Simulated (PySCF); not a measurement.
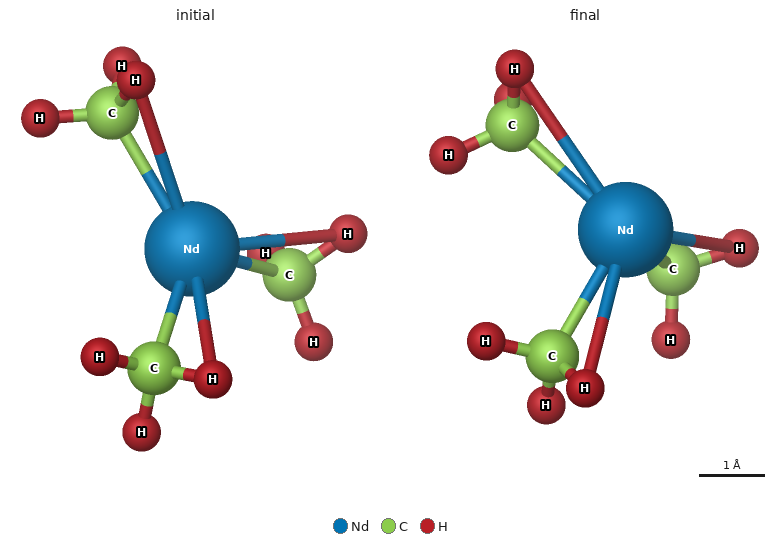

The structure of C$_{3}$H$_{9}$Nd before (left) and after (right) a relaxation, at one scale.

Style: ball-and-stick. Shown from a free direction.

The start is a saddle point found before, displaced along its imaginary mode.

The calculation used PySCF, RKS r2SCAN, Nd lcecp-1-SVP with ECP49, C def2-SVP, H def2-SVP; non-relativistic Hamiltonian with scalar-relativistic core potentials; density fitting.

Input
```
mol = gto.M(atom='''
Nd    -0.00000    -0.00000     0.03342
C      2.45349    -0.02840    -0.11214
H      2.91653     0.66463    -0.86992
H      2.81946     0.35949     0.88666
H      2.93877    -1.02493    -0.25000
C     -1.20215     2.13898    -0.11214
H     -2.03386     2.19348    -0.86992
H     -1.72106     2.26198     0.88666
H     -0.58177     3.05751    -0.25000
C     -1.25134    -2.11059    -0.11214
H     -0.88268    -2.85811    -0.86992
H     -1.09840    -2.62147     0.88666
H     -2.35700    -2.03259    -0.25000''',
    basis={'Nd': 'lcecp-1-SVP', 'C': 'def2-SVP', 'H': 'def2-SVP'},
    ecp={'Nd': 'lcecp-1-SVP'},
    charge=0, spin=0)
mf = dft.RKS(mol, xc='R2SCAN')
mf.grids.atom_grid = (50, 194)  # f atoms: at least (60, 302), unpruned
mf = mf.density_fit()  # Nd AutoAux, C def2-universal-JKFIT, H def2-universal-JKFIT
mf.conv_tol = 1e-08; mf.max_cycle = 55
mf.kernel(dm0)
# quasi-Newton relaxation in Cartesian coordinates to a largest gradient under 0.00045 Eh/bohr, steps kept in the point group
```

Launched with:
```bash
OMP_NUM_THREADS=2 python run.py
```

Q: What changed between the two?

A: After 21 geometry steps the energy has fallen by 0.253 eV. The largest force component goes from 0.46 to 0.0058 eV/Å. Nd1 moves most after the best rigid fit: 0.92 Å. By element the largest moves are Nd 0.92 Å, H 0.64 Å, C 0.26 Å. Some distances before and after: Nd1–H12 2.968 → 3.052 Å, Nd1–C10 2.458 → 2.422 Å, C10–H11 1.126 → 1.108 Å, C10–H13 1.117 → 1.108 Å. Among the angles between lasting bonds that change: C2–Nd1–C6 119.7° → 104.7°, Nd1–C10–H12 105.5° → 114.4°, Nd1–C10–H11 116.3° → 110.4°.

Time and hardware: the PySCF run behind this (13 atoms in its input) took 3 min of wall time on 2 threads of AMD EPYC 7R13 (Zen 3). The host was shared with other jobs.
